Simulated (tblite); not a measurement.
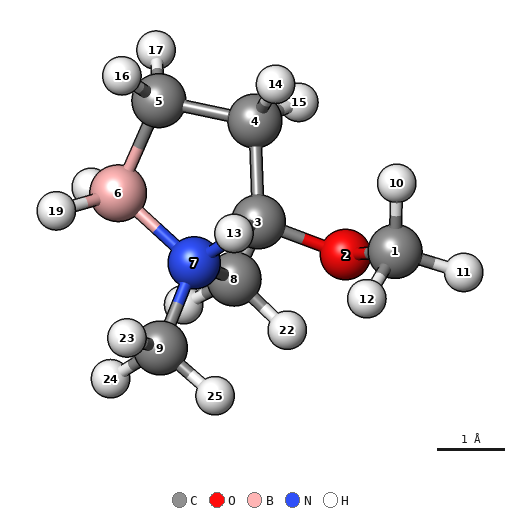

**Figure 1.** The input geometry (ball-and-stick view, seen at a tilt; atoms are numbered from 1 in the order of the input). Bond lengths as drawn: B–C 1.60 Å, B–H 1.19 to 1.20 Å, B–N 1.56 Å, C–C 1.52 to 1.54 Å, C–H 1.10 to 1.13 Å, C–N 1.48 to 1.50 Å and C–O 1.42 to 1.43 Å.

**C6H16BNO: geometry relaxation (part 1 of 4)**

The run: geometry relaxation of C6H16BNO. Method and program: GFN2-xTB geometry optimisation, gas phase (tblite 0.8.0).

It belongs to a series of runs on one base structure; here: H on C replaced by OCH3.

Input file:
```
{"job": {"kind": "relax", "xc": "GFN2-xTB", "basis": "xTB"}, "charge": 0, "multiplicity": 1}
C      2.533300    -1.383500    -0.445700
O      1.230900    -0.982900    -0.872000
C      0.642500    -0.134100     0.103400
C      0.982300     1.340800    -0.189700
C     -0.129100     2.154000     0.455800
B     -1.351000     1.133200     0.618700
N     -0.849900    -0.238300     0.068100
C     -1.365400    -0.441800    -1.300400
C     -1.302700    -1.359400     0.933700
H      3.172800    -0.502100    -0.246600
H      2.990300    -1.976300    -1.257600
H      2.462700    -2.031800     0.458900
H      0.992100    -0.350200     1.148400
H      1.974900     1.603100     0.248800
H      1.007000     1.525000    -1.276200
H      0.186000     2.536600     1.456100
H     -0.408500     3.012800    -0.201300
H     -2.306300     1.532600     0.033700
H     -1.633400     1.070300     1.785800
H     -2.480100    -0.436100    -1.311300
H     -1.016400     0.352700    -1.994400
H     -1.053600    -1.428100    -1.712100
H     -0.962700    -1.219800     1.998200
H     -2.425600    -1.431800     0.938100
H     -0.901100    -2.320800     0.568800
```

The first line tells a small driver script what to run in tblite; the rest is the geometry in Å.

Run on 1 CPU thread, shared host.

Run as:
```bash
OMP_NUM_THREADS=1 python <driver script> task.json out
```

Log:
```
step      E/eV     max force
  0    -795.21758    2.115
  1    -795.42477    1.072
  2    -795.52731    0.498
  3    -795.56410    0.382
  4    -795.60433    0.290
  5    -795.61981    0.245
  6    -795.63147    0.178
  7    -795.63838    0.171
  8    -795.64426    0.205
  9    -795.64855    0.162
 10    -795.65193    0.140
 11    -795.65500    0.160
 12    -795.65833    0.130
 13    -795.66208    0.161
 14    -795.66646    0.169
 15    -795.67133    0.233
 16    -795.67599    0.212
 17    -795.67953    0.116
 18    -795.68186    0.099
 19    -795.68380    0.110
 20    -795.68584    0.104
 21    -795.68774    0.101
 22    -795.68927    0.074
 23    -795.69055    0.071
 24    -795.69170    0.088
 25    -795.69283    0.072
 26    -795.69402    0.066
 27    -795.69525    0.081
 28    -795.69656    0.088
 29    -795.69802    0.088
 30    -795.69970    0.103
 31    -795.70152    0.089
 32    -795.70325    0.090
 33    -795.70479    0.083
 34    -795.70628    0.083
 35    -795.70790    0.086
 36    -795.70965    0.094
 37    -795.71123    0.085
 38    -795.71245    0.076
 39    -795.71354    0.073
 40    -795.71472    0.071
 41    -795.71592    0.079
 42    -795.71707    0.063
 43    -795.71816    0.069
 44    -795.71922    0.066
 45    -795.72023    0.082
 46    -795.72111    0.094
 47    -795.72195    0.077
 48    -795.72293    0.055
 49    -795.72400    0.065
 50    -795.72460    0.060
 51    -795.72504    0.037
 52    -795.72536    0.036
 53    -795.72570    0.043
 54    -795.72599    0.043
 55    -795.72621    0.036
 56    -795.72641    0.031
 57    -795.72666    0.037
 58    -795.72699    0.055
 59    -795.72738    0.053
 60    -795.72775    0.052
 61    -795.72808    0.050
 62    -795.72843    0.046
 63    -795.72887    0.067
 64    -795.72950    0.055
 65    -795.72996    0.059
 66    -795.73035    0.042
 67    -795.73067    0.041
 68    -795.73099    0.043
 69    -795.73130    0.045
 70    -795.73160    0.045
 71    -795.73190    0.041
 72    -795.73220    0.043
 73    -795.73255    0.048
 74    -795.73295    0.041
 75    -795.73326    0.043
 76    -795.73350    0.046
 77    -795.73374    0.045
 78    -795.73400    0.036
 79    -795.73425    0.033
 80    -795.73447    0.031
 81    -795.73467    0.033
 82    -795.73489    0.031
 83    -795.73515    0.034
 84    -795.73542    0.030
 85    -795.73570    0.034
 86    -795.73601    0.046
 87    -795.73641    0.049
 88    -795.73696    0.052
 89    -795.73756    0.046
 90    -795.73808    0.045
 91    -795.73841    0.035
 92    -795.73874    0.043
 93    -795.73908    0.039
 94    -795.73950    0.038
 95    -795.73988    0.038
 96    -795.74025    0.034
 97    -795.74062    0.038
 98    -795.74104    0.038
 99    -795.74152    0.050
100    -795.74199    0.048
101    -795.74230    0.036
102    -795.74262    0.040
103    -795.74288    0.043
104    -795.74318    0.043
105    -795.74362    0.040
106    -795.74409    0.041
107    -795.74442    0.047
108    -795.74464    0.038
109    -795.74482    0.026
110    -795.74501    0.024
111    -795.74517    0.022
112    -795.74526    0.019
113    -795.74531    0.018
114    -795.74535    0.014
115    -795.74539    0.014
116    -795.74542    0.009
```

Trajectory as extended XYZ (Å, eV, eV/Å), 33 of the 117 frames kept, from step=0 to step=116:
```
25
Properties=species:S:1:pos:R:3:forces:R:3 step=0 energy=-795.21758
C     2.5333   -1.3835   -0.4457   -0.0970  -0.2800  -0.2530
O     1.2309   -0.9829   -0.8720    0.6200  -0.3970   1.0720
C     0.6425   -0.1341    0.1034   -0.0530   0.6050  -0.4000
C     0.9823    1.3408   -0.1897    0.5500   0.3120   0.1950
C    -0.1291    2.1540    0.4558    0.2890   1.0150   0.0020
B    -1.3510    1.1332    0.6187   -1.3490   1.2340   1.0640
N    -0.8499   -0.2383    0.0681    0.1410  -1.3010  -0.0270
C    -1.3654   -0.4418   -1.3004   -0.1640  -0.4160  -0.5710
C    -1.3027   -1.3594    0.9337   -0.3000  -0.1680   0.2640
H     3.1728   -0.5021   -0.2466   -0.2610  -0.4040  -0.0070
H     2.9903   -1.9763   -1.2576   -0.3230   0.3050   0.2660
H     2.4627   -2.0318    0.4589    0.0970   0.4400  -0.3940
H     0.9921   -0.3502    1.1484   -0.3550  -0.1860  -0.7530
H     1.9749    1.6031    0.2488   -0.5160  -0.2620  -0.4940
H     1.0070    1.5250   -1.2762    0.1090  -0.2610   0.3700
H     0.1860    2.5366    1.4561   -0.0650  -0.0020  -0.9040
H    -0.4085    3.0128   -0.2013    0.4810  -0.4000   0.7060
H    -2.3063    1.5326    0.0337   -0.2020  -0.2920  -0.2200
H    -1.6334    1.0703    1.7858   -0.0070  -0.4280  -0.0140
H    -2.4801   -0.4361   -1.3113    0.8310   0.1550   0.2710
H    -1.0164    0.3527   -1.9944   -0.1380  -0.4880   0.6990
H    -1.0536   -1.4281   -1.7121    0.0410   0.5730   0.2840
H    -0.9627   -1.2198    1.9982   -0.3370   0.0630  -1.1410
H    -2.4256   -1.4318    0.9381    1.1020   0.2620  -0.0600
H    -0.9011   -2.3208    0.5688   -0.0950   0.3210   0.0440
25
Properties=species:S:1:pos:R:3:forces:R:3 step=4 energy=-795.60433
C     2.5337   -1.3922   -0.4429   -0.1090  -0.0090   0.0130
O     1.2368   -1.0095   -0.8221   -0.1520  -0.0820  -0.2000
C     0.6300   -0.1116    0.0854   -0.0380  -0.1110   0.0400
C     0.9777    1.3521   -0.1861   -0.0200  -0.1020  -0.0800
C    -0.1296    2.1738    0.4565   -0.0740   0.1450   0.0550
B    -1.4092    1.2052    0.6665   -0.0470  -0.2330  -0.0530
N    -0.8453   -0.2641    0.0617   -0.0330   0.2460   0.0680
C    -1.3567   -0.4645   -1.2954    0.0320   0.0220  -0.0350
C    -1.2916   -1.3676    0.9131    0.0330   0.0340  -0.0270
H     3.1648   -0.5265   -0.2448    0.1060   0.1060   0.0160
H     2.9666   -1.9647   -1.2585   -0.0970  -0.0300  -0.0880
H     2.4811   -2.0139    0.4516    0.1510  -0.1320   0.2100
H     0.9601   -0.3635    1.0993   -0.0640  -0.0230   0.2140
H     1.9644    1.5871    0.2197   -0.0110  -0.0410  -0.0350
H     1.0184    1.5074   -1.2615   -0.0270   0.0020  -0.1620
H     0.2007    2.5608    1.4147    0.1670   0.1510   0.0790
H    -0.3712    3.0253   -0.1685    0.0920   0.2310  -0.0530
H    -2.3466    1.5113    0.0100   -0.1510  -0.0650   0.0710
H    -1.6482    1.0302    1.8158   -0.1330  -0.0710   0.0410
H    -2.4420   -0.4255   -1.2846   -0.0570  -0.0500   0.1270
H    -1.0140    0.3306   -1.9458    0.1580   0.1180   0.0130
H    -1.0361   -1.4189   -1.7080    0.1230  -0.1040   0.0230
H    -0.9757   -1.2060    1.9384    0.1490   0.0770   0.0610
H    -2.3765   -1.4088    0.9280   -0.0910   0.0590  -0.1600
H    -0.9023   -2.3223    0.5667    0.0930  -0.1380  -0.1390
25
Properties=species:S:1:pos:R:3:forces:R:3 step=7 energy=-795.63838
C     2.5269   -1.3952   -0.4389    0.0090  -0.0310   0.0100
O     1.2242   -1.0220   -0.8233    0.0500   0.0040   0.1640
C     0.6235   -0.1159    0.0860    0.0050   0.0310   0.0580
C     0.9704    1.3478   -0.1928   -0.0230   0.0390  -0.0220
C    -0.1353    2.1860    0.4598    0.0620   0.0280  -0.0270
B    -1.4225    1.2023    0.6709    0.0530  -0.0100  -0.0080
N    -0.8482   -0.2517    0.0643    0.0090  -0.1500  -0.0190
C    -1.3502   -0.4654   -1.2943    0.0060   0.0520  -0.0390
C    -1.2850   -1.3676    0.9040   -0.0500  -0.0250   0.0550
H     3.1686   -0.5260   -0.2446   -0.1070  -0.0530  -0.0600
H     2.9504   -1.9648   -1.2658   -0.0770  -0.0080   0.0360
H     2.4999   -2.0198    0.4660    0.0390   0.0310  -0.0630
H     0.9460   -0.3684    1.1067   -0.0210   0.0230   0.0600
H     1.9613    1.5793    0.2092   -0.0590  -0.0230  -0.0370
H     1.0172    1.5028   -1.2725   -0.0900  -0.0220  -0.0140
H     0.2206    2.5811    1.4126    0.0280  -0.0130  -0.0340
H    -0.3538    3.0511   -0.1659    0.0200   0.0030   0.0200
H    -2.3710    1.4992    0.0133    0.0050  -0.0610   0.1510
H    -1.6657    1.0140    1.8260   -0.0580   0.0110  -0.1280
H    -2.4379   -0.4287   -1.2672    0.0420  -0.0580  -0.0200
H    -0.9982    0.3366   -1.9340    0.0460   0.0310  -0.0320
H    -1.0197   -1.4251   -1.7035    0.0330   0.1020   0.1010
H    -0.9641   -1.1964    1.9300    0.0580  -0.0370  -0.0220
H    -2.3734   -1.3985    0.9097    0.0140  -0.0250  -0.0760
H    -0.8948   -2.3305    0.5533    0.0070   0.1600  -0.0540
25
Properties=species:S:1:pos:R:3:forces:R:3 step=11 energy=-795.65500
C     2.5237   -1.4011   -0.4347   -0.0180   0.0000  -0.0010
O     1.2188   -1.0296   -0.7984   -0.0800  -0.0580  -0.0010
C     0.6205   -0.1134    0.0984    0.0070   0.0100   0.0260
C     0.9619    1.3476   -0.1996    0.0220  -0.0240   0.0030
C    -0.1322    2.1930    0.4577   -0.0210  -0.0210   0.0050
B    -1.4174    1.2012    0.6702   -0.0180   0.0240   0.0180
N    -0.8470   -0.2532    0.0660   -0.0230   0.1510   0.0470
C    -1.3422   -0.4569   -1.2947    0.0380  -0.0010   0.0300
C    -1.2864   -1.3671    0.9021    0.0210   0.0320  -0.0560
H     3.1569   -0.5294   -0.2552    0.0470   0.0520  -0.0280
H     2.9295   -1.9704   -1.2672   -0.0170  -0.0450  -0.0230
H     2.5171   -2.0219    0.4681    0.0190  -0.0400   0.0540
H     0.9352   -0.3622    1.1228    0.0070   0.0880   0.0550
H     1.9534    1.5734    0.1962    0.0450   0.0400  -0.0460
H     0.9979    1.4951   -1.2808   -0.0690  -0.0410   0.0010
H     0.2356    2.5871    1.4063   -0.0070  -0.0500   0.0070
H    -0.3430    3.0642   -0.1621   -0.0290  -0.0300  -0.0120
H    -2.3830    1.4829    0.0392   -0.0010   0.0200  -0.0380
H    -1.6826    1.0076    1.8134    0.0580   0.0110   0.0640
H    -2.4295   -0.4389   -1.2659    0.0260   0.0230  -0.0690
H    -0.9841    0.3451   -1.9328   -0.0320   0.0040   0.0070
H    -1.0022   -1.4146   -1.6888    0.0640  -0.0140  -0.0430
H    -0.9508   -1.2000    1.9237   -0.0610  -0.0520  -0.0040
H    -2.3734   -1.3997    0.8903   -0.0020  -0.0350   0.0430
H    -0.8876   -2.3146    0.5351    0.0240  -0.0430  -0.0410
25
Properties=species:S:1:pos:R:3:forces:R:3 step=14 energy=-795.66646
C     2.5197   -1.4067   -0.4308   -0.0310  -0.0120   0.0060
O     1.2025   -1.0460   -0.7674    0.0100  -0.0440  -0.0120
C     0.6189   -0.1068    0.1150   -0.0040  -0.0390   0.0020
C     0.9586    1.3450   -0.2039    0.0290   0.0220  -0.0350
C    -0.1314    2.1920    0.4555    0.0170   0.0510   0.0300
B    -1.4154    1.2099    0.6745   -0.1150  -0.1080   0.0440
N    -0.8483   -0.2343    0.0744   -0.0410  -0.1450  -0.0230
C    -1.3277   -0.4490   -1.2893   -0.0240  -0.0020  -0.1030
C    -1.2850   -1.3620    0.8906   -0.0330  -0.0910   0.0620
H     3.1511   -0.5265   -0.2724    0.0010  -0.0480  -0.0330
H     2.9079   -1.9837   -1.2701   -0.0380   0.0260   0.0400
H     2.5339   -2.0274    0.4746    0.0380   0.0350   0.0160
H     0.9282   -0.3373    1.1443    0.0190   0.0500   0.0720
H     1.9556    1.5778    0.1742    0.0300   0.0550  -0.0720
H     0.9659    1.4791   -1.2855    0.0060  -0.0240  -0.0580
H     0.2443    2.5790    1.4010    0.0010   0.0080   0.0900
H    -0.3413    3.0649   -0.1601   -0.0230   0.0110  -0.0400
H    -2.3907    1.4741    0.0544   -0.0170   0.0970  -0.1000
H    -1.6827    1.0063    1.8142    0.0890   0.0460   0.1360
H    -2.4151   -0.4430   -1.2821   -0.0020   0.0160   0.0050
H    -0.9804    0.3521   -1.9312    0.0300   0.0700  -0.0140
H    -0.9750   -1.4037   -1.6831    0.0640   0.0200   0.0090
H    -0.9540   -1.2164    1.9163   -0.0340  -0.0100   0.0280
H    -2.3722   -1.4097    0.8841    0.0170   0.0070  -0.0050
H    -0.8782   -2.3034    0.5121    0.0090   0.0100  -0.0460
25
Properties=species:S:1:pos:R:3:forces:R:3 step=18 energy=-795.68186
C     2.5105   -1.4166   -0.4231    0.0210  -0.0060   0.0180
O     1.1826   -1.0724   -0.7229    0.0140   0.0290   0.0400
C     0.6151   -0.1030    0.1379   -0.0120   0.0210  -0.0080
C     0.9538    1.3435   -0.2160   -0.0650  -0.0100  -0.0200
C    -0.1309    2.1932    0.4579   -0.0240  -0.0420  -0.0020
B    -1.4264    1.2077    0.6869    0.0710   0.0350  -0.0030
N    -0.8541   -0.2311    0.0818    0.0120   0.0150   0.0140
C    -1.3104   -0.4379   -1.2956    0.0120   0.0170   0.0360
C    -1.2873   -1.3715    0.8826   -0.0080  -0.0170  -0.0170
H     3.1428   -0.5324   -0.3017    0.0040  -0.0060  -0.0060
H     2.8730   -1.9989   -1.2679   -0.0040  -0.0290  -0.0020
H     2.5634   -2.0263    0.4873    0.0240   0.0360   0.0410
H     0.9208   -0.2948    1.1798   -0.0240  -0.0210  -0.0560
H     1.9616    1.5936    0.1279   -0.0670  -0.0060  -0.0720
H     0.9262    1.4536   -1.3012    0.0320   0.0120  -0.0120
H     0.2534    2.5698    1.4076   -0.0330   0.0160  -0.0360
H    -0.3434    3.0657   -0.1609   -0.0010  -0.0150   0.0600
H    -2.4008    1.4814    0.0582    0.0680   0.0290   0.0490
H    -1.6654    1.0142    1.8398    0.0170   0.0290  -0.0280
H    -2.3975   -0.4464   -1.3041   -0.0030  -0.0220   0.0090
H    -0.9693    0.3744   -1.9296    0.0320   0.0190   0.0500
H    -0.9269   -1.3848   -1.6781   -0.0050   0.0330  -0.0600
H    -0.9644   -1.2410    1.9129    0.0120  -0.0120   0.0020
H    -2.3724   -1.4239    0.8746   -0.0450  -0.0260  -0.0390
H    -0.8648   -2.2919    0.4750   -0.0280  -0.0800   0.0410
25
Properties=species:S:1:pos:R:3:forces:R:3 step=22 energy=-795.68927
C     2.5096   -1.4230   -0.4146    0.0110   0.0220   0.0070
O     1.1760   -1.0842   -0.6927    0.0080  -0.0380  -0.0630
C     0.6102   -0.0989    0.1477    0.0090  -0.0360  -0.0180
C     0.9399    1.3415   -0.2297    0.0410  -0.0010  -0.0220
C    -0.1332    2.1898    0.4583    0.0320   0.0450  -0.0240
B    -1.4210    1.2101    0.6951   -0.0160  -0.0270   0.0110
N    -0.8568   -0.2321    0.0883   -0.0060  -0.0180  -0.0040
C    -1.2996   -0.4283   -1.2943   -0.0080  -0.0020  -0.0070
C    -1.2919   -1.3824    0.8764   -0.0070   0.0060  -0.0060
H     3.1408   -0.5366   -0.3200    0.0400   0.0320  -0.0070
H     2.8512   -2.0140   -1.2636    0.0050  -0.0290   0.0550
H     2.5867   -2.0164    0.5048    0.0040   0.0160   0.0190
H     0.9117   -0.2756    1.1909    0.0100   0.0000   0.0260
H     1.9511    1.6014    0.0864    0.0370  -0.0080   0.0360
H     0.9085    1.4422   -1.3154   -0.0670   0.0090  -0.0310
H     0.2534    2.5682    1.4050    0.0460  -0.0190   0.0070
H    -0.3465    3.0661   -0.1498   -0.0400   0.0480  -0.0320
H    -2.3920    1.4931    0.0714   -0.0150  -0.0010   0.0160
H    -1.6518    1.0250    1.8491   -0.0100  -0.0180   0.0060
H    -2.3866   -0.4528   -1.3131    0.0120   0.0120   0.0000
H    -0.9558    0.3932   -1.9150   -0.0270   0.0280   0.0500
H    -0.9009   -1.3644   -1.6887   -0.0130   0.0200  -0.0250
H    -0.9691   -1.2583    1.9088   -0.0380  -0.0220  -0.0280
H    -2.3789   -1.4377    0.8589    0.0310  -0.0120  -0.0080
H    -0.8657   -2.3017    0.4650   -0.0400  -0.0060   0.0420
```

Time and hardware: the GFN2-xTB geometry optimisation behind this (25 atoms in its input) took 0.81 s (wall time) on one thread of Arm Neoverse V2, with a peak memory of 0.18 GiB. The machine was shared with other jobs.
